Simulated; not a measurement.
```sh
dft run in.yaml --threads 2 --pin off --events-out ev --progress --plain --max-ram 4352MiB
```

```yaml
crystal:
  periodic: [false, false, false]
  atoms:
    - {symbol: B, position_ang: [-0.399184, -0.281206, -0.502685]}
    - {symbol: C, position_ang: [0.195008, 0.838013, 0.463910]}
    - {symbol: Sn, position_ang: [1.200952, -1.036075, 0.925820]}
    - {symbol: H, position_ang: [-1.243978, -0.179940, -1.349510]}
    - {symbol: H, position_ang: [-0.441359, 1.229924, 1.253787]}
    - {symbol: H, position_ang: [0.827816, 1.610315, 0.033136]}
    - {symbol: H, position_ang: [-0.754826, -1.295875, 0.246770]}
    - {symbol: H, position_ang: [0.615570, -0.885154, -1.071228]}
basis:
  gaussian: {orbitals: def2-TZVPP}
hamiltonian: {xc: r2scan, dispersion: d4}
```

Work out the structure from the coordinates.

It has 8 atoms: 1 carbon, 5 hydrogen, 1 boron and 1 tin (CH₅BSn). The point group is Cs.

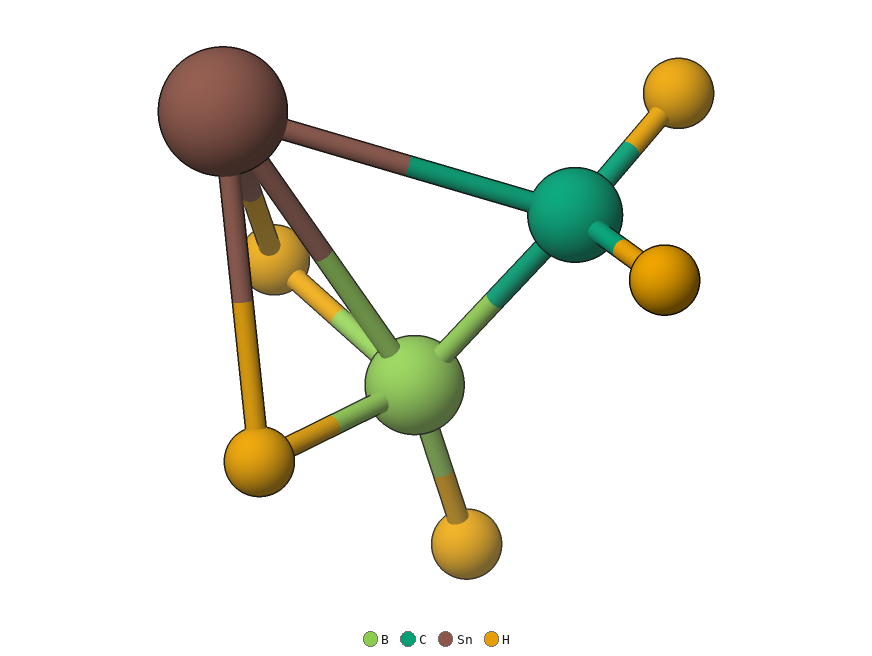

The r2SCAN-D4/def2-TZVPP run behind this (8 atoms in its input) took 4.3 s of wall time on 2 threads of Arm Neoverse V1. The host was shared, and the program was a development build.
